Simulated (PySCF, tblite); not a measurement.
# C₂H₉BO₂Si₂: geometry, infrared bands and NMR shifts

Aim: predict the infrared bands and NMR shifts of C₂H₉BO₂Si₂ (`C=C(BO[SiH3])O[SiH3]`).

Programs: tblite 0.8.0 and PySCF 2.14.0, with density-fitted response routines of our own. Each step states its level of theory. These are calculated values for one molecule in the gas phase, unless marked as measured. Atoms are numbered from 0 throughout.

## Step 1: Starting geometry

16 atoms, charge 0, multiplicity 1; geometry from: force field or distance geometry start.

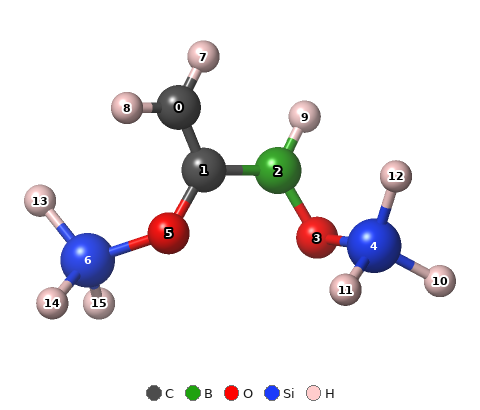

As it starts; carbon dark grey, boron green, oxygen red, silicon blue, hydrogen pink, atoms numbered; sticks join atoms by distance.

## Step 2: Geometry optimisation with GFN2-xTB

The job: settings as JSON, then the geometry in Å.

```
{"job": {"kind": "relax", "xc": "GFN2-xTB", "basis": "xTB"}, "charge": 0, "multiplicity": 1}
C     -0.701600     1.864100     0.381500
C     -0.368500     0.658800    -0.009600
B      0.890800     0.534800    -0.932300
O      1.521300    -0.769800    -1.008100
Si     2.748300    -0.980900     0.171200
O     -1.064500    -0.463700     0.398400
Si    -2.677700    -0.860300     0.016400
H     -0.199100     2.774000     0.105200
H     -1.576300     1.934500     1.037100
H      1.406300     1.494700    -1.376200
H      3.843400    -1.738300    -0.461800
H      2.314500    -1.743400     1.340500
H      3.321500     0.287500     0.619100
H     -3.530900     0.309200    -0.290200
H     -3.238900    -1.595300     1.174700
H     -2.696300    -1.696900    -1.177400
```

Launch:

```sh
$ OMP_NUM_THREADS=1 python probes_run.py task.json out
```

This one command runs all jobs of the session in turn.

Log:

```text
step      E/eV     max force
  0    -592.86577    3.095
  1    -593.16509    1.925
  2    -593.29920    1.455
  3    -593.36394    0.950
  4    -593.45243    0.515
  5    -593.48194    0.473
  6    -593.52425    0.531
  7    -593.54902    0.471
  8    -593.56811    0.380
  9    -593.58088    0.378
 10    -593.59358    0.409
 11    -593.61045    0.425
 12    -593.63347    0.408
 13    -593.65903    0.494
 14    -593.68363    0.430
 15    -593.70660    0.397
 16    -593.73217    0.367
 17    -593.75377    0.333
 18    -593.76881    0.370
 19    -593.78339    0.344
 20    -593.79742    0.320
 21    -593.80873    0.409
 22    -593.81670    0.207
 23    -593.82246    0.152
 24    -593.82652    0.132
 25    -593.82912    0.125
 26    -593.83352    0.125
 27    -593.83620    0.125
 28    -593.83859    0.127
 29    -593.84069    0.125
 30    -593.84269    0.108
 31    -593.84425    0.088
 32    -593.84546    0.078
 33    -593.84637    0.074
 34    -593.84727    0.083
 35    -593.84839    0.100
 36    -593.84969    0.089
 37    -593.85085    0.085
 38    -593.85164    0.075
 39    -593.85224    0.064
 40    -593.85291    0.079
 41    -593.85379    0.066
 42    -593.85446    0.075
 43    -593.85502    0.075
 44    -593.85576    0.091
 45    -593.85707    0.115
 46    -593.85926    0.134
 47    -593.86230    0.149
 48    -593.86566    0.140
 49    -593.86876    0.157
 50    -593.87158    0.179
 51    -593.87484    0.150
 52    -593.87868    0.164
 53    -593.88308    0.186
 54    -593.88850    0.235
 55    -593.89456    0.240
 56    -593.89976    0.239
 57    -593.90254    0.222
 58    -593.90810    0.189
 59    -593.91346    0.225
 60    -593.92015    0.296
 61    -593.92798    0.217
 62    -593.93396    0.268
 63    -593.93809    0.163
 64    -593.94202    0.163
 65    -593.94709    0.223
 66    -593.95213    0.223
 67    -593.95923    0.171
 68    -593.96442    0.225
 69    -593.96858    0.235
 70    -593.97483    0.177
 71    -593.97912    0.138
 72    -593.98265    0.139
 73    -593.98554    0.118
 74    -593.98776    0.147
 75    -593.98943    0.113
 76    -593.99086    0.122
 77    -593.99244    0.096
 78    -593.99422    0.098
 79    -593.99728    0.106
 80    -593.99968    0.127
 81    -594.00162    0.091
 82    -594.00290    0.085
 83    -594.00412    0.089
 84    -594.00599    0.132
 85    -594.00881    0.190
 86    -594.01173    0.158
 87    -594.01351    0.100
 88    -594.01428    0.050
 89    -594.01474    0.052
 90    -594.01543    0.054
 91    -594.01609    0.058
 92    -594.01668    0.051
 93    -594.01732    0.079
 94    -594.01818    0.092
 95    -594.01934    0.115
 96    -594.02060    0.110
 97    -594.02165    0.070
 98    -594.02242    0.060
 99    -594.02301    0.060
100    -594.02364    0.050
101    -594.02441    0.065
102    -594.02537    0.099
103    -594.02647    0.110
104    -594.02754    0.079
105    -594.02826    0.066
106    -594.02869    0.052
107    -594.02909    0.059
108    -594.02967    0.068
109    -594.03063    0.079
110    -594.03197    0.089
111    -594.03319    0.125
112    -594.03406    0.065
113    -594.03458    0.094
114    -594.03489    0.050
115    -594.03510    0.032
116    -594.03522    0.030
117    -594.03529    0.028
118    -594.03542    0.033
119    -594.03562    0.047
120    -594.03593    0.065
121    -594.03631    0.067
122    -594.03666    0.043
123    -594.03692    0.040
124    -594.03727    0.051
125    -594.03780    0.068
126    -594.03864    0.099
127    -594.03986    0.110
128    -594.04148    0.112
129    -594.04328    0.097
130    -594.04471    0.088
131    -594.04537    0.149
132    -594.04611    0.080
133    -594.04683    0.057
134    -594.04821    0.069
135    -594.04986    0.079
136    -594.05222    0.111
137    -594.05416    0.163
138    -594.05501    0.256
139    -594.05624    0.140
140    -594.05711    0.104
141    -594.05767    0.072
142    -594.05839    0.042
143    -594.05886    0.046
144    -594.05926    0.044
145    -594.05970    0.060
146    -594.05973    0.079
147    -594.06018    0.058
148    -594.06037    0.048
149    -594.06077    0.056
150    -594.06115    0.080
151    -594.06164    0.069
152    -594.06214    0.062
153    -594.06279    0.058
154    -594.06353    0.073
155    -594.06366    0.142
156    -594.06506    0.110
157    -594.06588    0.066
158    -594.06725    0.102
159    -594.06800    0.088
160    -594.06944    0.081
161    -594.07080    0.075
162    -594.07163    0.078
163    -594.07176    0.045
164    -594.07158    0.149
165    -594.07271    0.067
166    -594.07297    0.046
167    -594.07355    0.044
168    -594.07401    0.066
169    -594.07469    0.064
170    -594.07583    0.081
171    -594.07752    0.100
172    -594.07910    0.119
173    -594.08112    0.192
174    -594.08395    0.178
175    -594.08614    0.202
176    -594.08908    0.120
177    -594.09147    0.098
178    -594.09325    0.109
179    -594.09480    0.123
180    -594.09662    0.113
181    -594.09949    0.186
182    -594.10142    0.174
183    -594.10357    0.113
184    -594.10429    0.112
185    -594.10547    0.113
186    -594.10633    0.138
187    -594.10737    0.104
188    -594.10833    0.070
189    -594.10908    0.091
190    -594.10981    0.061
191    -594.11013    0.045
192    -594.11034    0.034
193    -594.11049    0.026
194    -594.11060    0.022
195    -594.11068    0.018
196    -594.11078    0.018
197    -594.11087    0.016
198    -594.11094    0.014
199    -594.11098    0.012
200    -594.11101    0.012
201    -594.11104    0.013
202    -594.11107    0.014
203    -594.11110    0.012
204    -594.11113    0.012
205    -594.11116    0.012
206    -594.11119    0.010
```

Hardware: 1 thread of Arm Neoverse N1, shared host.

Step by step: (not every step is listed)

```
step  energy from step 0 (eV)  largest force (eV/Å)
   0                   0.0000                3.0945
   1                  -0.2993                1.9247
   2                  -0.4334                1.4554
   3                  -0.4982                0.9496
   4                  -0.5867                0.5154
   5                  -0.6162                0.4734
   6                  -0.6585                0.5310
   7                  -0.6833                0.4707
   8                  -0.7023                0.3804
  27                  -0.9704                0.1251
  46                  -0.9935                0.1340
  65                  -1.0813                0.2232
  84                  -1.1402                0.1319
 103                  -1.1607                0.1102
 122                  -1.1709                0.0427
 141                  -1.1919                0.0716
 160                  -1.2037                0.0808
 179                  -1.2290                0.1229
 198                  -1.2452                0.0141
 201                  -1.2453                0.0131
 202                  -1.2453                0.0144
 203                  -1.2453                0.0116
 204                  -1.2454                0.0124
 205                  -1.2454                0.0119
 206                  -1.2454                0.0096
```

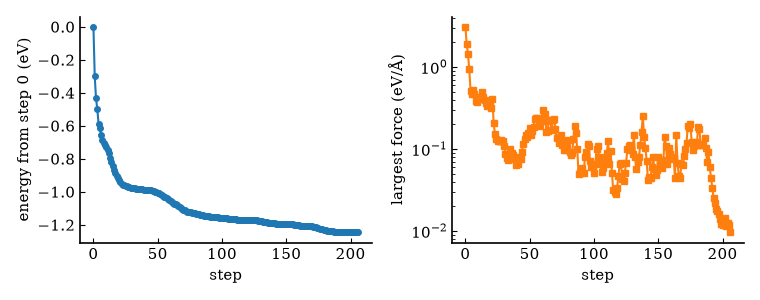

Energy and force, step by step.

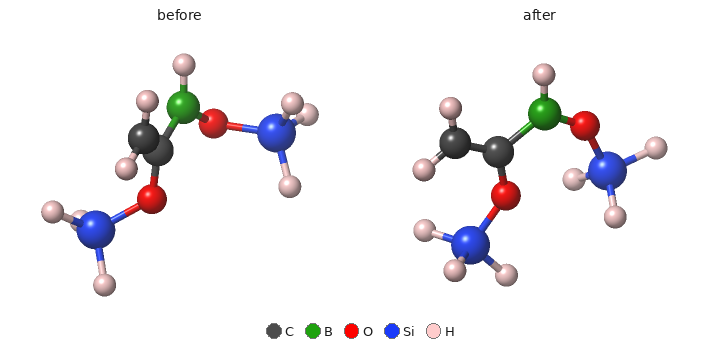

The geometry before (left) and after (right).

Distances of close pairs at the start and the end, largest changes first:

```
   bond  before (Å)  after (Å)  change (Å)
  B2–O3       1.451      1.316      -0.135
 O3–Si4       1.715      1.630      -0.085
 O5–Si6       1.705      1.625      -0.079
Si6–H14       1.482      1.455      -0.027
  C0–C1       1.310      1.333      +0.023
  C1–O5       1.382      1.362      -0.020
  C0–H8       1.095      1.078      -0.017
  C1–B2       1.566      1.580      +0.014
```

The next job starts from the end point, and lists it.

## Step 3: Vibrational analysis with GFN2-xTB

The job: settings as JSON, then the geometry in Å.

```
{"job": {"kind": "ir", "xc": "GFN2-xTB", "basis": "xTB"}, "charge": 0, "multiplicity": 1}
C     -1.207283     1.922728    -0.501386
C     -0.261581     1.017709    -0.249184
B      1.291070     1.297354    -0.341666
O      2.137684     0.319208    -0.101174
Si     2.189451    -1.255742     0.314694
O     -0.558651    -0.261485     0.111443
Si    -1.952880    -1.077199     0.291716
H     -0.934207     2.923245    -0.779420
H     -2.259318     1.694066    -0.438570
H      1.697901     2.363272    -0.624888
H      1.495188    -2.072997    -0.678335
H      1.643812    -1.417595     1.660753
H      3.635149    -1.491378     0.280571
H     -2.816831    -0.440527     1.290439
H     -1.428728    -2.360579     0.733891
H     -2.678373    -1.151134    -0.980297
```

Log:

```text
mode    cm-1     km/mol
  1      51.3      0.54
  2      72.3      0.90
  3      77.8      4.17
  4     141.0      0.10
  5     143.6      1.89
  6     158.4      7.07
  7     208.8      0.56
  8     228.0      0.76
  9     393.5      4.87
 10     401.7      3.57
 11     547.0     12.50
 12     601.7     35.17
 13     611.4     32.30
 14     613.8    142.70
 15     635.2     77.25
 16     707.0     33.66
 17     710.4      6.05
 18     752.3    149.52
 19     753.5     20.06
 20     760.5    145.51
 21     773.5    146.80
 22     788.9    261.28
 23     802.0    113.81
 24     820.6    323.27
 25     829.6    417.52
 26     867.7     60.80
 27     873.5    160.32
 28    1026.1    102.40
 29    1073.7     99.30
 30    1225.1     91.11
 31    1374.2    619.35
 32    1383.7     15.06
 33    1643.0     65.82
 34    2219.0    355.12
 35    2239.5    578.95
 36    2246.5     45.13
 37    2260.3    423.69
 38    2274.1     53.51
 39    2334.3    227.98
 40    2580.6    181.59
 41    3087.6     34.66
 42    3154.8     21.70
```

The strongest bands and the atoms that carry them (share of the mass-weighted mode):

```
cm⁻¹  km/mol                         atoms
 789   261.3  H12 49 %, H10 27 %, H11 14 %
 821   323.3            H15 39 %, H13 38 %
 830   417.5  H12 31 %, H10 22 %, H11 17 %
1374   619.4              B2 53 %, O3 41 %
2219   355.1            H15 50 %, H13 46 %
2240   579.0                      H12 72 %
2260   423.7            H11 48 %, H10 47 %
2334   228.0                      H14 96 %
```

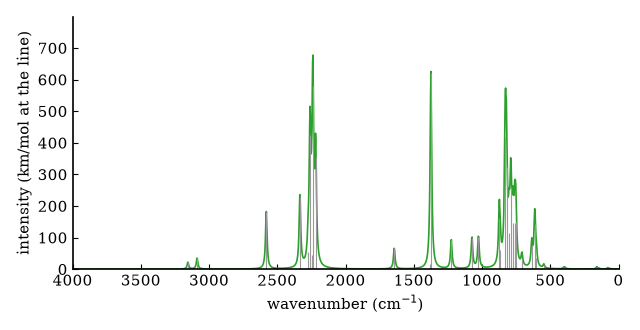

The infrared spectrum from these modes, unscaled. Lines are broadened to a width of 14 cm⁻¹ (Lorentzian).

## Step 4: Shielding tensors: PBE0/pcSseg-1

Same as in step 3 but for these lines:

```diff
@@ -1,2 +1,2 @@
-{"job": {"kind": "ir", "xc": "GFN2-xTB", "basis": "xTB"}, "charge": 0, "multiplicity": 1}
+{"job": {"kind": "nmr", "xc": "PBE0", "basis": "pcSseg-1"}, "charge": 0, "multiplicity": 1}
 C     -1.207283     1.922728    -0.501386
```

Method: GIAO PBE0/pcSseg-1 NMR shielding, non-relativistic, gas phase.

Log:

```text
coarse grid: 14264 points
cycle   1  E = -835.1932268395  dE =  8.199e-01  |g| = 8.699e-01  |ddm| = 3.564e+00
cycle   2  E = -834.9647927470  dE =  2.284e-01  |g| = 1.407e+00  |ddm| = 1.647e+00
cycle   3  E = -835.3222932933  dE = -3.575e-01  |g| = 1.463e-01  |ddm| = 1.169e+00
cycle   4  E = -835.3261755928  dE = -3.882e-03  |g| = 6.863e-02  |ddm| = 1.600e-01
cycle   5  E = -835.3272794186  dE = -1.104e-03  |g| = 2.378e-02  |ddm| = 6.618e-02
cycle   6  E = -835.3274123478  dE = -1.329e-04  |g| = 5.183e-03  |ddm| = 2.224e-02
cycle   7  E = -835.3274172712  dE = -4.923e-06  |g| = 1.563e-03  |ddm| = 4.968e-03
final grid: 128240 points
cycle   8  E = -835.3869320999  dE = -2.109e-05  |g| = 1.185e-02  |ddm| = 2.344e-02
cycle   9  E = -835.3868885893  dE =  4.351e-05  |g| = 1.938e-02  |ddm| = 1.831e-02
cycle  10  E = -835.3869569841  dE = -6.839e-05  |g| = 1.370e-03  |ddm| = 1.285e-02
cycle  11  E = -835.3869574426  dE = -4.584e-07  |g| = 4.393e-04  |ddm| = 1.677e-03
cycle  12  E = -835.3869574830  dE = -4.046e-08  |g| = 1.189e-04  |ddm| = 3.633e-04
cycle  13  E = -835.3869574859  dE = -2.841e-09  |g| = 3.470e-05  |ddm| = 1.013e-04
cycle  14  E = -835.3869574861  dE = -2.535e-10  |g| = 9.753e-06  |ddm| = 3.306e-05
converged SCF energy = -835.3869574861

GIAO shielding tensors (ppm)
atom      isotropic    diamagn.    paramagn.     s11        s22        s33       span
  0 C       69.343     258.387    -189.044    -38.743     86.094    160.678    199.421
  1 C       14.016     254.308    -240.292    -99.029     31.078    110.000    209.029
  2 B       61.620     195.760    -134.140     37.136     49.696     98.029     60.892
  3 O      180.833     395.914    -215.081     31.336    107.369    403.794    372.458
  4 Si     389.055     879.217    -490.162    350.044    367.257    449.864     99.820
  5 O      240.790     403.585    -162.796    146.914    230.729    344.726    197.812
  6 Si     397.412     882.102    -484.690    360.113    365.014    467.109    106.997
  7 H       26.319      30.748      -4.429     24.327     25.481     29.149      4.821
  8 H       26.351      32.496      -6.146     22.952     25.283     30.816      7.864
  9 H       26.741      29.930      -3.189     24.657     27.184     28.382      3.724
 10 H       26.367      30.941      -4.574     22.929     26.331     29.841      6.912
 11 H       26.400      30.707      -4.307     23.236     25.872     30.091      6.855
 12 H       26.482      28.195      -1.713     22.666     25.360     31.419      8.753
 13 H       26.677      30.469      -3.792     23.893     24.636     31.502      7.609
 14 H       26.732      31.007      -4.275     22.774     26.409     31.013      8.239
 15 H       26.731      30.495      -3.764     23.935     24.636     31.623      7.688
```

Wall time 48 s (1 thread of Arm Neoverse N1, shared host); peak memory 0.82 GiB.

The references, computed at this level on geometries of the same kind, shield at (ppm): 1H TMS 31.72, 13C TMS 186.9, 29Si TMS 349.2, 17O H2O 336.1, 11B BF3·OEt2 100.1. Their shielding less the atom's gives the shift. The references are single molecules in the gas phase, so shifts against H2O, NH3, PH3, H3PO4 or CFCl3 are not on the usual liquid scales and can be off by tens of ppm. Atoms listed in one row are averaged.

```
        atoms                                                  environment  σ (ppm)  δ (ppm)  δ scaled to CDCl3
           C1                                 alkene carbon bearing oxygen     14.0    172.9              166.8
           C0                β carbon of an enol-ether or enamine type C=C     69.3    117.6              112.8
           H7  hydrogen on a β carbon of an enol-ether or enamine type C=C    26.32     5.40               5.19
           H8  hydrogen on a β carbon of an enol-ether or enamine type C=C    26.35     5.37               5.16
H10, H11, H12                            hydrogen on a silicon bonded to O    26.42     5.30                  –
H13, H14, H15                            hydrogen on a silicon bonded to O    26.71     5.00                  –
           H9                           hydrogen on a boron bonded to C, O    26.74     4.98                  –
           B2                                      boron bonded to C, O, H     61.6     38.4                  –
           O3                                       oxygen bonded to B, Si    180.8    155.2                  –
           O5                                       oxygen bonded to C, Si    240.8     95.3                  –
          Si4                                     silicon bonded to O, 3 H    389.1    -39.9                  –
          Si6                                     silicon bonded to O, 3 H    397.4    -48.3                  –
```

The scaled column applies a straight-line fit of computed shieldings to shifts measured in CDCl3 (root-mean-square error 0.16 ppm for H, 1.9 ppm for C).

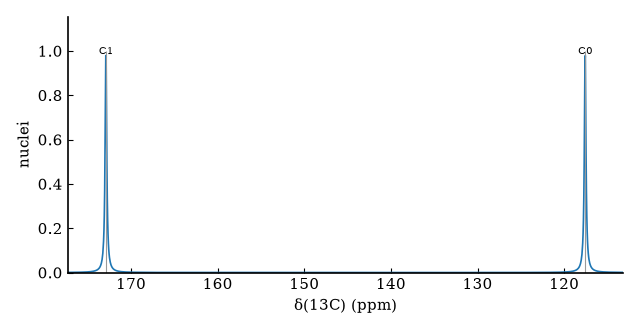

13C lines at the computed shifts, without couplings. Lines are broadened to a width of 0.22 ppm (Lorentzian).

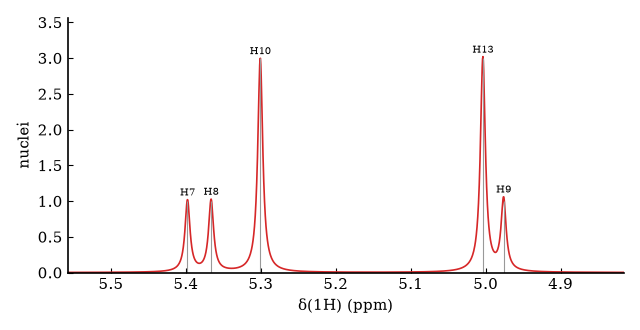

1H lines at the computed shifts, without couplings. Lines are broadened to a width of 0.01 ppm (Lorentzian).

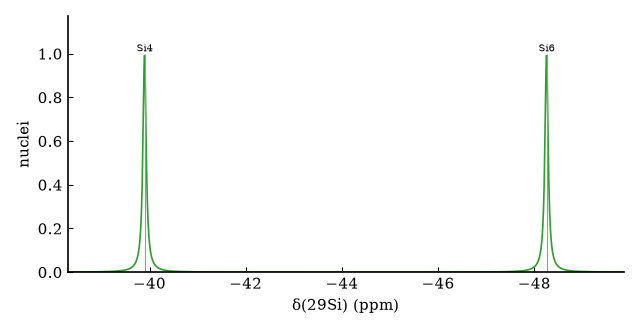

29Si lines at the computed shifts, without couplings. Lines are broadened to a width of 0.08 ppm (Lorentzian).

Charges from the same density, by scheme (e):

```
atoms  Mulliken    IAO  Hirshfeld  ESP fit
   C0     -0.19  -0.35      -0.11    -0.57
   C1     -0.01   0.06       0.00     0.05
   B2      0.45   0.26       0.18     0.46
   O3     -0.57  -0.60      -0.24    -0.46
  Si4      0.71   0.88       0.39     0.64
   O5     -0.65  -0.59      -0.18    -0.22
  Si6      0.68   0.86       0.39     0.54
```

IAO charges:

C0 -0.35; C1 0.06; B2 0.26; O3 -0.60; Si4 0.88; O5 -0.59; Si6 0.86; H7 0.17; H8 0.15; H9 -0.01; H10 -0.14; H11 -0.14; H12 -0.14; H13 -0.14; H14 -0.12; H15 -0.14

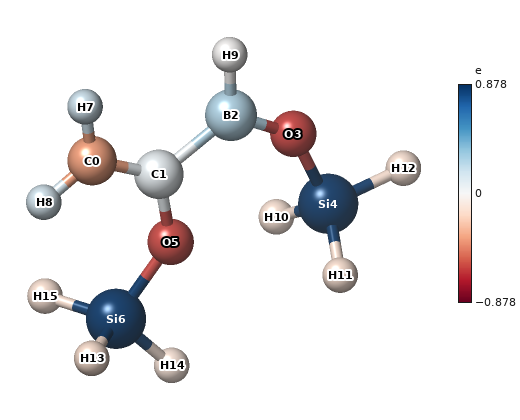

IAO charges, as colours on the atoms.

Mayer bond orders: C0–C1 1.87, C1–B2 0.93, B2–O3 1.24, O3–Si4 0.87, C1–O5 0.89, O5–Si6 0.90.

## Step 5: What came out

| quantity | value |
| --- | --- |
| strongest single infrared mode (GFN2-xTB) | 1374 cm⁻¹, 619 km/mol |
| zero-point energy (GFN2-xTB) | 63.5 kcal/mol |
| 13C shifts against TMS (PBE0/pcSseg-1) | 172.9, 117.6 ppm |
| 1H shifts against TMS (PBE0/pcSseg-1, means over atoms taken as alike) | 5.40, 5.37, 5.30, 5.00, 4.98 ppm |
| 11B shifts against BF3·OEt2 (PBE0/pcSseg-1) | 38.4 ppm |
| 17O shifts against H2O (PBE0/pcSseg-1) | 155.2, 95.3 ppm |
| 29Si shifts against TMS (PBE0/pcSseg-1) | -39.9, -48.3 ppm |

What this shows: Over 206 steps the energy fell by 1.245 eV; of the close pairs, B2–O3 changed most, 1.451 to 1.316 Å. All 42 modes are real, so the xTB geometry is a minimum. The strongest single mode, at 1374 cm⁻¹, moves mainly B2 and O3. GFN2-xTB is a fitted tight-binding method: band positions and strengths are rough. Its intensities can rank the bands wrongly. The most deshielded carbon is C1 (alkene carbon bearing oxygen), at 172.9 ppm: an sp2 carbon further deshielded by the attached heteroatom. At PBE0/pcSseg-1: The widest tensor belongs to O3: span 372 ppm, with a paramagnetic part of -215 ppm.
